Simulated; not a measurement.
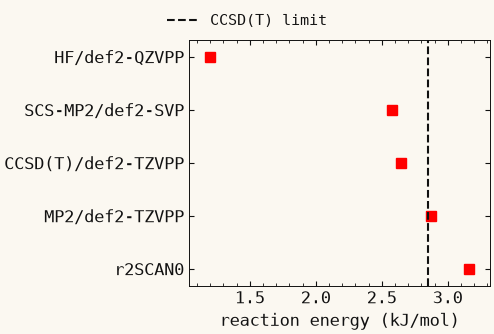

Electronic reaction energy of AlSiNH₆O ([OH][AlH][NH][SiH3]) + CH₇GeN (C[NH][GeH3]) → GeSiNH₇ ([SiH3][NH][GeH3]) + CH₆AlNO (C[NH][AlH][OH]) (SMILES in brackets) at several levels (functionals in def2-TZVPP unless a basis is named), isolated molecules at PBE0-D4 triple-zeta geometries, minima by their frequencies, no zero-point or thermal terms. The line is frozen-core CCSD(T) at the basis limit (MP2 extrapolated from triple and quadruple zeta, plus CCSD(T) less MP2 in a smaller set). The distance of SCS-MP2/def2-SVP, CCSD(T)/def2-TZVPP and MP2/def2-TZVPP to the limit includes basis error.

What range do the values span, the line included?

Answer. From 1.2 kJ/mol (HF/def2-QZVPP) to 3.2 kJ/mol (r2SCAN0).

What do zero-point energy and temperature add?

Answer. Zero-point change −0.4 kJ/mol; at 298.15 K and 1 bar the CCSD(T) limit plus thermal terms gives an enthalpy of reaction of 3.2 and a free energy of 0.1 kJ/mol (harmonic PBE0-D4 modes, ideal gas).

Known limits of this run: no scalar relativity up to krypton; outer-core shells are correlated without core-valence functions, which makes the correlated values less sure; one conformer of each flexible molecule.
